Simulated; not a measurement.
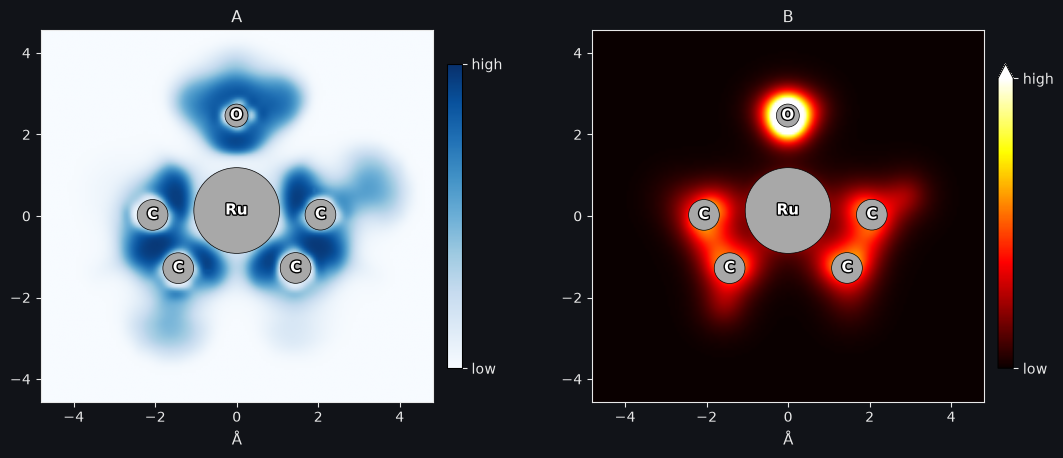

C₄H₆F₈O₃Ru: 2 fields on the plane of atoms C3, Ru16 and O15, with unlabelled colour scales. Grey discs cover the atomic cores.

Geometry: PBE-D3(BJ)/def2-SVP; core potentials replace the inner electrons of Ru.

Computed with isolated molecule in a Gaussian basis; Kohn-Sham density functional theory, functional PBE0.

The panels show electron density and electron localisation function in some order. Assign them.

Panel A: electron localisation function. Panel B: electron density. From the grid: C–C (1.46 Å): ρ at the midpoint is about 1.9 e/Å³; the ELF peaks at about 0.95 between the atoms: localised, covalent bonding. C–Ru (2.02 Å): ρ is about 0.96 e/Å³ halfway; the ELF peaks at about 0.85 in the valence shell of C, 0.7 Å from its nucleus, and is about 0.35 at the midpoint.

Time and hardware: the run behind this (22 atoms in its input) took 4.5 s of wall time on 8 threads of Intel Xeon 6975P-C (Granite Rapids). The host was shared, and the program was a development build.
